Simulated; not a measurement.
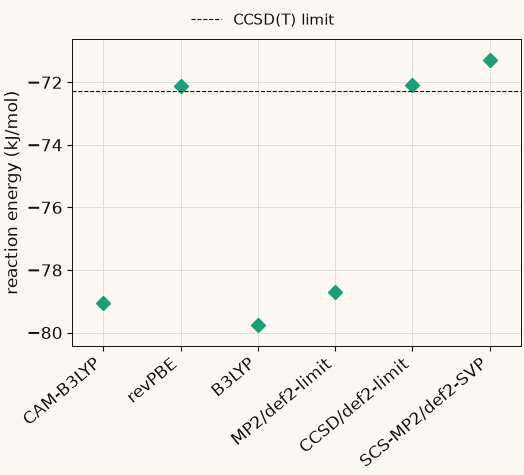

Electronic reaction energy of SiSbH₃ClF ([F][Sb]([SiH3])[Cl]) + HCl (Cl) → SbCl₂F ([F][Sb]([Cl])[Cl]) + SiH₄ ([SiH4]) (SMILES in brackets) at several levels (functionals in def2-TZVPP unless a basis is named), isolated molecules at PBE0-D4 triple-zeta geometries, minima by their frequencies, no zero-point or thermal terms. The line is frozen-core CCSD(T) at the basis limit (MP2 extrapolated from triple and quadruple zeta, plus CCSD(T) less MP2 in a smaller set). The distance of SCS-MP2/def2-SVP to the limit includes basis error. Core potentials past Kr. The limit lies 4.1 kJ/mol from CCSD(T)/def2-TZVPP, so the line itself is uncertain by a part of that.

> Which level comes closest to the line (CCSD(T) limit), and which misses most?

Closest revPBE (−72.1 kJ/mol) and CCSD/def2-limit (−72.1 kJ/mol), against −72.3 kJ/mol; farthest B3LYP (−79.7 kJ/mol).

> Give the values.

| level | kJ/mol | less CCSD(T) limit |
| --- | --- | --- |
| CAM-B3LYP | −79.1 | −6.8 |
| revPBE | −72.1 | 0.2 |
| B3LYP | −79.7 | −7.5 |
| MP2/def2-limit | −78.7 | −6.4 |
| CCSD/def2-limit | −72.1 | 0.2 |
| SCS-MP2/def2-SVP | −71.3 | 1.0 |
| CCSD(T) limit | −72.3 | 0.0 |

Note: outer-core shells are correlated without core-valence functions, which makes the correlated values less sure; spin-orbit coupling is left out, and with Sb it can shift these values.
